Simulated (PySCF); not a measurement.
Si₂PH₇O: excited-state calculation

The run: excited-state calculation of Si₂PH₇O. Method and program: TDA PBE0/aug-cc-pVDZ, vertical, IEF-PCM dichloromethane (non-equilibrium linear response), core orbitals frozen in the response (PySCF 2.14.0).

The geometry comes from this level: GFN2-xTB. It belongs to a series of runs on one base structure; here: solvent dichloromethane; PBE0/aug-cc-pVDZ; 6 states, TDA.

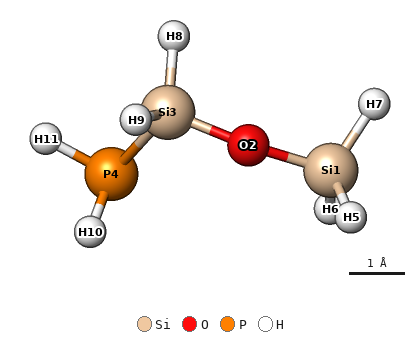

**Figure 1.** The structure as given in the input (ball-and-stick view, seen at a tilt; atoms are numbered from 1 in the order of the input). Bond lengths as drawn: H–P 1.38 Å, H–Si 1.46 Å, O–Si 1.61 to 1.62 Å and P–Si 2.24 Å.

**The input**
```
{"job": {"kind": "uv", "xc": "PBE0", "basis": "aug-cc-pVDZ", "solvent": "dichloromethane", "nstates": 6, "ntriplets": 2, "tda": true}, "charge": 0, "multiplicity": 1}
Si    -2.090531    -0.554643     0.259956
O     -0.755104     0.302461    -0.080967
Si     0.742627     0.896405     0.029523
P      2.187712    -0.814477    -0.030331
H     -2.881632    -0.469772    -0.963968
H     -1.690747    -1.922458     0.581559
H     -2.728638     0.108377     1.394881
H      0.884507     1.573312     1.319764
H      0.826177     1.828648    -1.094860
H      2.201088    -0.940631    -1.409071
H      3.309965    -0.004551    -0.032448
```

The first line tells a small driver script what to run in PySCF; the rest is the geometry in Å.

Run on 1 CPU thread, shared host.

Command:
```bash
OMP_NUM_THREADS=1 python <driver script> task.json out
```

**Log**
```
coarse grid: 10304 points
cycle   1  E = -999.2556899922  dE =  2.623e-01  |g| = 7.201e-01  |ddm| = 7.988e+00
cycle   2  E = -999.0421104794  dE =  2.136e-01  |g| = 1.259e+00  |ddm| = 3.218e+00
cycle   3  E = -999.3519400174  dE = -3.098e-01  |g| = 5.799e-02  |ddm| = 2.107e+00
cycle   4  E = -999.3527142995  dE = -7.743e-04  |g| = 2.214e-02  |ddm| = 2.920e-01
cycle   5  E = -999.3528822645  dE = -1.680e-04  |g| = 2.526e-03  |ddm| = 7.987e-02
cycle   6  E = -999.3528844573  dE = -2.193e-06  |g| = 5.723e-04  |ddm| = 1.018e-02
final grid: 84592 points
cycle   7  E = -999.3674479507  dE = -4.478e-06  |g| = 4.512e-03  |ddm| = 8.374e-02
cycle   8  E = -999.3674429601  dE =  4.991e-06  |g| = 6.944e-03  |ddm| = 1.888e-02
cycle   9  E = -999.3674518537  dE = -8.894e-06  |g| = 4.677e-04  |ddm| = 1.152e-02
cycle  10  E = -999.3674519192  dE = -6.545e-08  |g| = 3.047e-05  |ddm| = 1.481e-03
cycle  11  E = -999.3674519196  dE = -3.947e-10  |g| = 1.457e-05  |ddm| = 1.590e-04
```

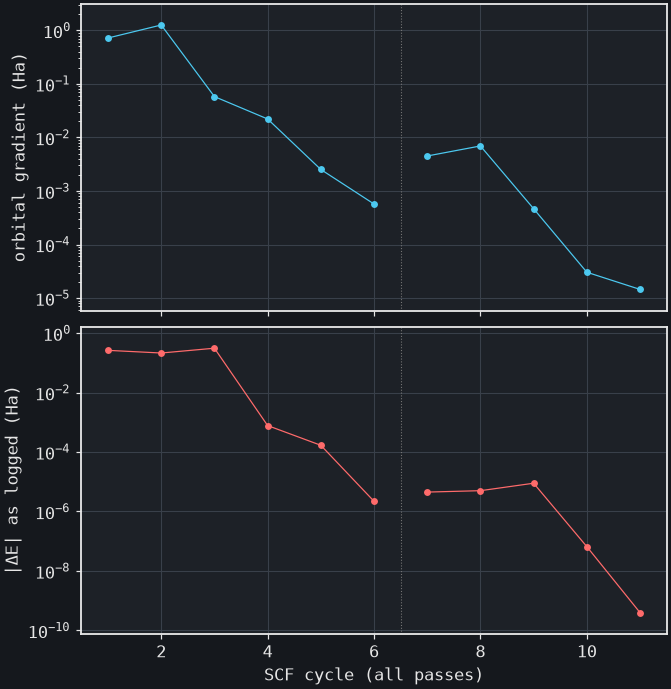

**Figure 2.** Convergence of the self-consistent field: orbital gradient and size of the energy change against the SCF cycle. The dotted line marks the change from a coarse to the final integration grid. The first 6 cycles use a coarse grid, the final grid takes over at cycle 7, and the field converges after 11 cycles in all.

```
converged SCF energy = -999.3674519196

Static polarisability (au): isotropic 110.659, principal 100.273 106.071 125.633

Singlet excitations
state   eV       nm        f      main configurations
  1   6.0191    206.0   0.04508   H->L 0.88
  2   6.2842    197.3   0.07362   H->L+1 0.83
  3   6.6266    187.1   0.06757   H->L+3 0.49, H->L+4 0.36
  4   6.7140    184.7   0.25729   H->L+2 0.71, H->L+4 0.10, H->L+3 0.08
  5   6.7868    182.7   0.01358   H-1->L 0.91
  6   7.0703    175.4   0.00787   H-2->L 0.85

Triplet excitations (Tamm-Dancoff, eV): 5.4415 5.7681
```

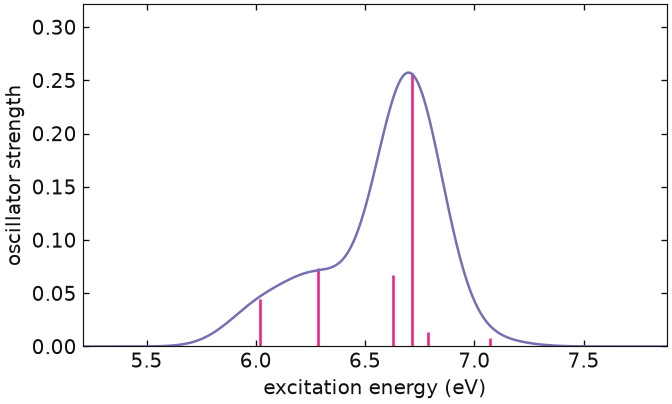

**Figure 3.** Computed excitations as sticks (degenerate states added up, dark ones marked on the axis), with a Gaussian envelope of 0.35 eV full width at half maximum, scaled to the tallest. Of the 6 states the lowest lies at 6.02 eV (f = 0.045); the strongest line is at 6.71 eV, or 185 nm (f = 0.257).

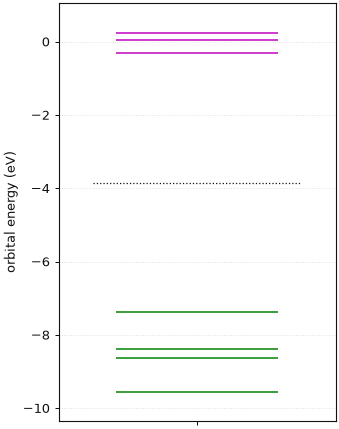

**Figure 4.** Orbital energies near the frontier; the dotted line parts filled from empty levels, and levels within 0.02 eV of each other stand side by side. Highest filled −7.37 eV, lowest empty −0.32 eV, 7.05 eV apart.

**Results in brief**

```tsv
quantity	value
outcome	converged
total energy	−999.367452 hartree
HOMO	−7.37 eV
LUMO	−0.32 eV
dipole moment	0.58 D
mean polarisability	110.66 a.u.
lowest singlet excitation	6.02 eV
wall time	11 s
peak memory	0.82 GiB
```

**Notes**

Settings chosen away from the usual ones: solvent dichloromethane; PBE0/aug-cc-pVDZ; 6 states, TDA.

Hardware: one thread of Arm Neoverse V1. The machine was shared with other jobs.
